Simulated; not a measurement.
**Run report: TaSi₆, geometry relaxation (part 1 of 3)**

TaSi₆ (P-1, 7 atoms in the cell), computed with DFT PBE, scalar-relativistic, plane waves, PAW.

The structure was made by a generator, so it may or may not be a known phase. The run did not end well. Figures and captions count atoms from 1; the log counts them from 0 in places.

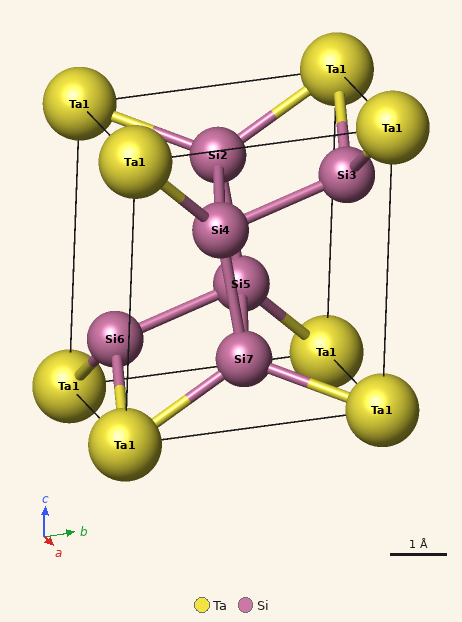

**Figure 1.** The starting structure (ball-and-stick view of the cell of the calculation, seen slightly off an axis; atoms are numbered from 1 in the order of the input). An atom can appear more than once, as a periodic image.

What the run reported:

| quantity | value |
| --- | --- |
| outcome | stopped at the time limit |
| space group (tolerance 0.01 Å) | P-1 (2) |
| final cell | a = 4.801 Å, b = 4.483 Å, c = 5.735 Å, α = 81.08°, β = 78.74°, γ = 74.22° |
| hardware | 1 thread of Arm Neoverse N1, 54 GiB of memory available, shared host |
| wall time | 25 min |
| peak memory | 0.82 GiB |

Diagnosis:

The run was cut off by its time limit, so the output is incomplete.

Input:
```yaml
crystal:
  lattice:
    - [4.6602208572, 0.0, 0.0]
    - [1.1449777597, 4.5237553575, 0.0]
    - [0.8668571356, 0.8025126483, 5.3493753795]
  atoms:
    - { symbol: Ta, position: [0.0, 0.0, 0.0] }
    - { symbol: Si, position: [0.1853736893, 0.5057093902, 0.794809933] }
    - { symbol: Si, position: [0.5465728714, 0.9300097493, 0.748061923] }
    - { symbol: Si, position: [0.7352065715, 0.402290002, 0.6552233807] }
    - { symbol: Si, position: [0.2647934285, 0.597709998, 0.3447766193] }
    - { symbol: Si, position: [0.4534271286, 0.0699902507, 0.251938077] }
    - { symbol: Si, position: [0.8146263107, 0.4942906098, 0.205190067] }
basis:
  ecutwfc: 420
kpoints:
  mp_grid: { grid: [8, 8, 8] }
hamiltonian:
  xc: pbe
scf:
  occupations: { method: gaussian, width: 0.1 }
output:
  forces: true
  stress: true
  eigenvalues: true
relax:
  adjacent_minimum: "off"
  f_tol: 0.01
  max_steps: 80
  cell: { stress_tol: 0.05 }
```

Run as:
```bash
dft run input.yaml --threads 1 --pin off --max-ram 2560MiB --backend cpu --events-out ev --progress --plain --runs-dir out
```

Log:
```
Engine: dft, aarch64-unknown-linux-gnu
Pseudopotentials: kind: paw
Pseudopotential: Ta, paw, valence charge 13, recommended cutoff 420 eV (normal), Ta.paw
Pseudopotential: Si, paw, valence charge 4, recommended cutoff 420 eV (normal), Si.paw
Functional definition: PBE
  parameter kappa = 0.804
  parameter beta = 0.06672455060314922
  exchange = pbe_x(kappa = kappa, mu = beta*pi^2/3)
  correlation = pbe_c(beta = beta)
Crystal: 7 atoms, lattice volume = 112.774 Å³
Basis set: ecut = 420 eV, 2205 PW (Γ), exchange–correlation on 64×64×80 points (8 copies of the dense FFT grid, shifted against one another)
Bands: 26, of which v1, the nominal top of the filled ones, is band 19 counted from 1 (18 counted from 0)
Symmetry: 2 space group operations
Space group: P-1 (ITA 2), of the structure as read, at distance tolerance 4.8e-5 Å
k-points: 260 of 512
Non-local potential: Ta, projectors of the file, l = 0: 3, l = 1: 2, l = 2: 2, l = 3: 1
Non-local potential: Si, projectors of the file, l = 0: 2, l = 1: 2, l = 2: 2
PAW form: soft (Blöchl's): semilocal exchange-correlation on the pseudo side does not see the compensation charge
PAW one-centre angular grid: Ta, 590 points (default); XC on 64 Gauss nodes
PAW one-centre angular grid: Si, 110 points (default); XC on 64 Gauss nodes
Initial density: superposition of atomic densities (neutral atoms: chi_scale 0, normalization atom), corrected by the library's trained network
Initial wavefunctions: pseudopotential atomic-orbital guess
Functional: x = pbe(κ = 0.804, μ = 0.2195149727645171), c = pbe(β = 0.06672455060314922)
SCF iter   1: F=—  HF=-13745.964456 eV  |F-HF|=—  |Δ(HF+E_count)|=         —  Δρ=5.82e-3  dr2=6.61e-2  ethr=1.77e-3  ⟨swp⟩=6.5  Hψ=36665  notcnv=0
preconditioner: auto → Kerker (q_TF=auto, 2.266 Å⁻¹)  [metal: Δε(μ)=0.002 eV  Ē_g=7.408 eV  σ=0.100 eV  W_gap=0.01  n_scr=20 (ndim 8)  ℏωp=18.8 eV  f_vac=0.000  D(μ)=2.77/eV (n_scr^D=18)]
SCF iter   2: F=—  HF=-13745.955592 eV  |F-HF|=—  |Δ(HF+E_count)|=   8.86e-3  Δρ=2.67e-3  dr2=7.39e-3  ethr=1.79e-4  ⟨swp⟩=1.0  Hψ=8840  notcnv=0
SCF iter   3: F=—  HF=-13745.954947 eV  |F-HF|=—  |Δ(HF+E_count)|=   6.46e-4  Δρ=9.29e-4  dr2=7.93e-4  ethr=2.00e-5  ⟨swp⟩=2.2  Hψ=8839  notcnv=0
SCF iter   4: F=—  HF=-13745.954937 eV  |F-HF|=—  |Δ(HF+E_count)|=   9.76e-6  Δρ=1.20e-4  dr2=2.08e-5  ethr=2.14e-6  ⟨swp⟩=2.1  Hψ=10018  notcnv=0
SCF iter   5: F=—  HF=-13745.954955 eV  |F-HF|=—  |Δ(HF+E_count)|=   1.76e-5  Δρ=2.99e-5  dr2=1.73e-6  ethr=5.63e-8  ⟨swp⟩=2.6  Hψ=9833  notcnv=0
SCF iter   6: F=—  HF=-13745.954955 eV  |F-HF|=—  |Δ(HF+E_count)|=   4.43e-7  Δρ=7.27e-6  dr2=1.19e-7  ethr=4.68e-9  ⟨swp⟩=2.2  Hψ=9243  notcnv=0
SCF iter   7: F=-13745.954955 eV  HF=-13745.954955 eV  |F-HF|=1.87e-9  |Δ(HF+E_count)|=   2.42e-8  Δρ=2.01e-6  dr2=8.38e-9  ethr=2.70e-10  ⟨swp⟩=9.2  Hψ=30873  notcnv=0
SCF 1 converged in 7 iterations: F = -13745.954955 eV  dr2 = 8.38e-9
  greatest PAW one-centre occupation: 0.999 electrons in one spin orbital (limit 2), on the Ta atom at site 0 (counted from 0), in its partial waves of l = 0
relax step   1: F+E_penalty+E_count = -13745.95495511 eV  Δ(F+E_penalty+E_count) = +0.000e0 eV  max|allowed force component| = 8.342e-2 eV/Å  Δτ_max = 0.0000 Å  P = +0.296 GPa  Ω = 112.774 Å³  (7 SCF iters, dr2 threshold 1.00e-7 eV, accepted)
Crystal: 7 atoms, lattice volume = 113.308 Å³
Basis set: ecut = 420 eV, 2213 PW (Γ), exchange–correlation on 64×64×80 points (8 copies of the dense FFT grid, shifted against one another)
Initial density: handed on by an earlier stage of this run
Initial wavefunctions: those handed on with the density
iter 1 solved again at ethr=8.37e-6 eV; its pass at ethr=3.10e-3 eV (dr2=3.10e-3 eV) is discarded
SCF iter   1: F=—  HF=-13745.973228 eV  |F-HF|=—  |Δ(HF+E_count)|=         —  Δρ=1.61e-3  dr2=3.01e-3  ethr=8.37e-6  ⟨swp⟩=1.8  Hψ=39855  notcnv=0
preconditioner: auto → Kerker (q_TF=auto, 2.264 Å⁻¹)  [metal: Δε(μ)=0.006 eV  Ē_g=7.385 eV  σ=0.100 eV  W_gap=0.03  n_scr=20 (ndim 8)  ℏωp=18.8 eV  f_vac=0.000  D(μ)=2.79/eV (n_scr^D=18)]
SCF iter   2: F=—  HF=-13745.972685 eV  |F-HF|=—  |Δ(HF+E_count)|=   5.44e-4  Δρ=9.44e-4  dr2=1.01e-3  ethr=8.15e-6  ⟨swp⟩=1.0  Hψ=6760  notcnv=0
SCF iter   3: F=—  HF=-13745.972435 eV  |F-HF|=—  |Δ(HF+E_count)|=   2.49e-4  Δρ=1.25e-4  dr2=3.10e-5  ethr=2.74e-6  ⟨swp⟩=2.6  Hψ=10657  notcnv=0
SCF iter   4: F=—  HF=-13745.972454 eV  |F-HF|=—  |Δ(HF+E_count)|=   1.90e-5  Δρ=4.72e-5  dr2=2.40e-6  ethr=8.39e-8  ⟨swp⟩=2.5  Hψ=9949  notcnv=0
SCF iter   5: F=-13745.972455 eV  HF=-13745.972455 eV  |F-HF|=5.04e-10  |Δ(HF+E_count)|=   9.13e-8  Δρ=7.71e-6  dr2=8.81e-8  ethr=1.89e-9  ⟨swp⟩=6.4  Hψ=30180  notcnv=0
SCF 2 converged in 5 iterations: F = -13745.972455 eV  dr2 = 8.81e-8
relax step   2: F+E_penalty+E_count = -13745.97245459 eV  Δ(F+E_penalty+E_count) = -1.750e-2 eV  max|allowed force component| = 7.646e-2 eV/Å  Δτ_max = 0.0167 Å  P = -0.027 GPa  Ω = 113.308 Å³  energy of the carried Pulay correction = -1.015e-4 eV  (5 SCF iters, dr2 threshold 7.00e-7 eV, accepted)
Crystal: 7 atoms, lattice volume = 113.491 Å³
Basis set: ecut = 420 eV, 2229 PW (Γ), exchange–correlation on 64×64×80 points (8 copies of the dense FFT grid, shifted against one another)
iter 1 solved again at ethr=7.69e-6 eV; its pass at ethr=3.10e-3 eV (dr2=2.84e-3 eV) is discarded
SCF iter   1: F=—  HF=-13745.980517 eV  |F-HF|=—  |Δ(HF+E_count)|=         —  Δρ=1.35e-3  dr2=2.92e-3  ethr=7.69e-6  ⟨swp⟩=1.8  Hψ=38583  notcnv=0
preconditioner: auto → Kerker (q_TF=auto, 2.263 Å⁻¹)  [metal: Δε(μ)=0.001 eV  Ē_g=7.383 eV  σ=0.100 eV  W_gap=0.01  n_scr=20 (ndim 8)  ℏωp=18.8 eV  f_vac=0.000  D(μ)=2.68/eV (n_scr^D=18)]
SCF iter   2: F=—  HF=-13745.980113 eV  |F-HF|=—  |Δ(HF+E_count)|=   4.05e-4  Δρ=7.92e-4  dr2=8.24e-4  ethr=7.69e-6  ⟨swp⟩=1.0  Hψ=6761  notcnv=0
SCF iter   3: F=—  HF=-13745.979959 eV  |F-HF|=—  |Δ(HF+E_count)|=   1.53e-4  Δρ=1.97e-4  dr2=1.05e-4  ethr=2.23e-6  ⟨swp⟩=2.6  Hψ=10526  notcnv=0
SCF iter   4: F=—  HF=-13745.979961 eV  |F-HF|=—  |Δ(HF+E_count)|=   2.30e-6  Δρ=4.46e-5  dr2=1.96e-6  ethr=2.83e-7  ⟨swp⟩=2.3  Hψ=8696  notcnv=0
SCF iter   5: F=-13745.979961 eV  HF=-13745.979961 eV  |F-HF|=9.88e-9  |Δ(HF+E_count)|=   9.18e-8  Δρ=7.74e-6  dr2=7.40e-8  ethr=1.89e-9  ⟨swp⟩=6.9  Hψ=31471  notcnv=0
SCF 3 converged in 5 iterations: F = -13745.979961 eV  dr2 = 7.40e-8
relax step   3: F+E_penalty+E_count = -13745.97996144 eV  Δ(F+E_penalty+E_count) = -7.507e-3 eV  max|allowed force component| = 8.590e-2 eV/Å  Δτ_max = 0.0207 Å  P = +0.009 GPa  Ω = 113.491 Å³  energy of the carried Pulay correction = -1.361e-4 eV  (5 SCF iters, dr2 threshold 7.00e-7 eV, accepted)
Crystal: 7 atoms, lattice volume = 114.570 Å³
Basis set: ecut = 420 eV, 2239 PW (Γ), exchange–correlation on 64×64×80 points (8 copies of the dense FFT grid, shifted against one another)
iter 1 solved again at ethr=1.79e-4 eV; its pass at ethr=3.10e-3 eV (dr2=6.63e-2 eV) is discarded
SCF iter   1: F=—  HF=-13746.015548 eV  |F-HF|=—  |Δ(HF+E_count)|=         —  Δρ=5.99e-3  dr2=6.61e-2  ethr=1.79e-4  ⟨swp⟩=1.0  Hψ=46343  notcnv=0
preconditioner: auto → Kerker (q_TF=auto, 2.260 Å⁻¹)  [metal: Δε(μ)=0.003 eV  Ē_g=7.381 eV  σ=0.100 eV  W_gap=0.01  n_scr=20 (ndim 8)  ℏωp=18.7 eV  f_vac=0.000  D(μ)=2.39/eV (n_scr^D=16)]
SCF iter   2: F=—  HF=-13746.007103 eV  |F-HF|=—  |Δ(HF+E_count)|=   8.45e-3  Δρ=3.57e-3  dr2=2.05e-2  ethr=1.79e-4  ⟨swp⟩=1.0  Hψ=6760  notcnv=0
SCF iter   3: F=—  HF=-13746.003973 eV  |F-HF|=—  |Δ(HF+E_count)|=   3.13e-3  Δρ=8.19e-4  dr2=1.73e-3  ethr=5.53e-5  ⟨swp⟩=2.6  Hψ=10158  notcnv=0
SCF iter   4: F=—  HF=-13746.003802 eV  |F-HF|=—  |Δ(HF+E_count)|=   1.70e-4  Δρ=2.63e-4  dr2=8.74e-5  ethr=4.67e-6  ⟨swp⟩=2.4  Hψ=8984  notcnv=0
SCF iter   5: F=—  HF=-13746.003792 eV  |F-HF|=—  |Δ(HF+E_count)|=   1.02e-5  Δρ=4.05e-5  dr2=2.77e-6  ethr=2.36e-7  ⟨swp⟩=2.6  Hψ=11129  notcnv=0
SCF iter   6: F=-13746.003792 eV  HF=-13746.003792 eV  |F-HF|=2.15e-8  |Δ(HF+E_count)|=   2.89e-7  Δρ=1.03e-5  dr2=1.46e-7  ethr=1.25e-9  ⟨swp⟩=7.7  Hψ=33525  notcnv=0
SCF 4 converged in 6 iterations: F = -13746.003792 eV  dr2 = 1.46e-7
relax step   4: F+E_penalty+E_count = -13746.00379249 eV  Δ(F+E_penalty+E_count) = -2.383e-2 eV  max|allowed force component| = 1.173e-1 eV/Å  Δτ_max = 0.1545 Å  P = +0.240 GPa  Ω = 114.570 Å³  energy of the carried Pulay correction = -3.394e-4 eV  (6 SCF iters, dr2 threshold 4.61e-7 eV, accepted)
Crystal: 7 atoms, lattice volume = 115.523 Å³
Basis set: ecut = 420 eV, 2281 PW (Γ), exchange–correlation on 64×64×80 points (8 copies of the dense FFT grid, shifted against one another)
iter 1 solved again at ethr=4.01e-5 eV; its pass at ethr=3.10e-3 eV (dr2=1.48e-2 eV) is discarded
SCF iter   1: F=—  HF=-13746.009404 eV  |F-HF|=—  |Δ(HF+E_count)|=         —  Δρ=3.29e-3  dr2=1.49e-2  ethr=4.01e-5  ⟨swp⟩=1.2  Hψ=39914  notcnv=0
preconditioner: auto → Kerker (q_TF=auto, 2.257 Å⁻¹)  [metal: Δε(μ)=0.002 eV  Ē_g=7.372 eV  σ=0.100 eV  W_gap=0.01  n_scr=22 (ndim 8)  ℏωp=18.6 eV  f_vac=0.000  D(μ)=2.58/eV (n_scr^D=18)]
SCF iter   2: F=—  HF=-13746.007336 eV  |F-HF|=—  |Δ(HF+E_count)|=   2.07e-3  Δρ=1.95e-3  dr2=5.07e-3  ethr=4.01e-5  ⟨swp⟩=1.0  Hψ=6760  notcnv=0
SCF iter   3: F=—  HF=-13746.006519 eV  |F-HF|=—  |Δ(HF+E_count)|=   8.17e-4  Δρ=3.75e-4  dr2=2.81e-4  ethr=1.37e-5  ⟨swp⟩=2.7  Hψ=10473  notcnv=0
SCF iter   4: F=—  HF=-13746.006454 eV  |F-HF|=—  |Δ(HF+E_count)|=   6.47e-5  Δρ=1.32e-4  dr2=3.01e-5  ethr=7.60e-7  ⟨swp⟩=2.6  Hψ=10626  notcnv=0
SCF iter   5: F=—  HF=-13746.006455 eV  |F-HF|=—  |Δ(HF+E_count)|=   4.82e-7  Δρ=2.50e-5  dr2=1.05e-6  ethr=8.14e-8  ⟨swp⟩=2.4  Hψ=10361  notcnv=0
SCF iter   6: F=-13746.006455 eV  HF=-13746.006455 eV  |F-HF|=1.36e-9  |Δ(HF+E_count)|=   1.68e-7  Δρ=5.42e-6  dr2=5.19e-8  ethr=1.89e-9  ⟨swp⟩=6.2  Hψ=30230  notcnv=0
SCF 5 converged in 6 iterations: F = -13746.006455 eV  dr2 = 5.19e-8
relax step   5: F+E_penalty+E_count = -13746.00645511 eV  Δ(F+E_penalty+E_count) = -2.663e-3 eV  max|allowed force component| = 1.613e-1 eV/Å  Δτ_max = 0.0695 Å  P = +0.261 GPa  Ω = 115.523 Å³  energy of the carried Pulay correction = -5.175e-4 eV  (6 SCF iters, dr2 threshold 7.00e-7 eV, accepted)
Crystal: 7 atoms, lattice volume = 115.846 Å³
Basis set: ecut = 420 eV, 2265 PW (Γ), exchange–correlation on 64×64×80 points (8 copies of the dense FFT grid, shifted against one another)
iter 1 solved again at ethr=4.05e-5 eV; its pass at ethr=3.10e-3 eV (dr2=1.50e-2 eV) is discarded
SCF iter   1: F=—  HF=-13746.019010 eV  |F-HF|=—  |Δ(HF+E_count)|=         —  Δρ=2.77e-3  dr2=1.47e-2  ethr=4.05e-5  ⟨swp⟩=1.0  Hψ=39858  notcnv=0
preconditioner: auto → Kerker (q_TF=auto, 2.256 Å⁻¹)  [metal: Δε(μ)=0.004 eV  Ē_g=7.363 eV  σ=0.100 eV  W_gap=0.02  n_scr=22 (ndim 8)  ℏωp=18.6 eV  f_vac=0.000  D(μ)=2.73/eV (n_scr^D=18)]
SCF iter   2: F=—  HF=-13746.016973 eV  |F-HF|=—  |Δ(HF+E_count)|=   2.04e-3  Δρ=1.55e-3  dr2=2.99e-3  ethr=3.97e-5  ⟨swp⟩=1.0  Hψ=6765  notcnv=0
SCF iter   3: F=—  HF=-13746.016402 eV  |F-HF|=—  |Δ(HF+E_count)|=   5.72e-4  Δρ=4.58e-4  dr2=4.28e-4  ethr=8.09e-6  ⟨swp⟩=2.1  Hψ=9784  notcnv=0
SCF iter   4: F=—  HF=-13746.016297 eV  |F-HF|=—  |Δ(HF+E_count)|=   1.04e-4  Δρ=7.65e-5  dr2=6.05e-6  ethr=1.16e-6  ⟨swp⟩=2.6  Hψ=9418  notcnv=0
SCF iter   5: F=-13746.016298 eV  HF=-13746.016298 eV  |F-HF|=2.22e-8  |Δ(HF+E_count)|=   3.66e-7  Δρ=1.27e-5  dr2=1.95e-7  ethr=1.89e-9  ⟨swp⟩=7.8  Hψ=35225  notcnv=0
SCF 6 converged in 5 iterations: F = -13746.016298 eV  dr2 = 1.95e-7
relax step   6: F+E_penalty+E_count = -13746.01629756 eV  Δ(F+E_penalty+E_count) = -9.842e-3 eV  max|allowed force component| = 9.626e-2 eV/Å  Δτ_max = 0.0434 Å  P = +0.019 GPa  Ω = 115.846 Å³  energy of the carried Pulay correction = -5.775e-4 eV  (5 SCF iters, dr2 threshold 7.00e-7 eV, accepted)
Crystal: 7 atoms, lattice volume = 115.655 Å³
Basis set: ecut = 420 eV, 2263 PW (Γ), exchange–correlation on 64×64×80 points (8 copies of the dense FFT grid, shifted against one another)
iter 1 solved again at ethr=1.68e-5 eV; its pass at ethr=3.10e-3 eV (dr2=6.21e-3 eV) is discarded
SCF iter   1: F=—  HF=-13746.019588 eV  |F-HF|=—  |Δ(HF+E_count)|=         —  Δρ=1.62e-3  dr2=6.28e-3  ethr=1.68e-5  ⟨swp⟩=1.2  Hψ=38473  notcnv=0
preconditioner: auto → Kerker (q_TF=auto, 2.256 Å⁻¹)  [metal: Δε(μ)=0.004 eV  Ē_g=7.353 eV  σ=0.100 eV  W_gap=0.02  n_scr=22 (ndim 8)  ℏωp=18.6 eV  f_vac=0.000  D(μ)=2.84/eV (n_scr^D=18)]
SCF iter   2: F=—  HF=-13746.018724 eV  |F-HF|=—  |Δ(HF+E_count)|=   8.65e-4  Δρ=9.21e-4  dr2=1.48e-3  ethr=1.68e-5  ⟨swp⟩=1.0  Hψ=6761  notcnv=0
SCF iter   3: F=—  HF=-13746.018450 eV  |F-HF|=—  |Δ(HF+E_count)|=   2.73e-4  Δρ=2.79e-4  dr2=2.15e-4  ethr=4.00e-6  ⟨swp⟩=2.7  Hψ=10407  notcnv=0
SCF iter   4: F=—  HF=-13746.018400 eV  |F-HF|=—  |Δ(HF+E_count)|=   5.05e-5  Δρ=6.33e-5  dr2=4.66e-6  ethr=5.80e-7  ⟨swp⟩=2.3  Hψ=8618  notcnv=0
SCF iter   5: F=-13746.018400 eV  HF=-13746.018400 eV  |F-HF|=1.53e-8  |Δ(HF+E_count)|=   1.70e-7  Δρ=1.08e-5  dr2=1.71e-7  ethr=1.57e-9  ⟨swp⟩=7.4  Hψ=33997  notcnv=0
SCF 7 converged in 5 iterations: F = -13746.018400 eV  dr2 = 1.71e-7
relax step   7: F+E_penalty+E_count = -13746.01839994 eV  Δ(F+E_penalty+E_count) = -2.102e-3 eV  max|allowed force component| = 8.526e-2 eV/Å  Δτ_max = 0.0340 Å  P = -0.210 GPa  Ω = 115.655 Å³  energy of the carried Pulay correction = -5.420e-4 eV  (5 SCF iters, dr2 threshold 5.79e-7 eV, accepted)
Crystal: 7 atoms, lattice volume = 115.595 Å³
Basis set: ecut = 420 eV, 2261 PW (Γ), exchange–correlation on 64×64×80 points (8 copies of the dense FFT grid, shifted against one another)
iter 1 solved again at ethr=3.01e-6 eV; its pass at ethr=3.10e-3 eV (dr2=1.11e-3 eV) is discarded
```
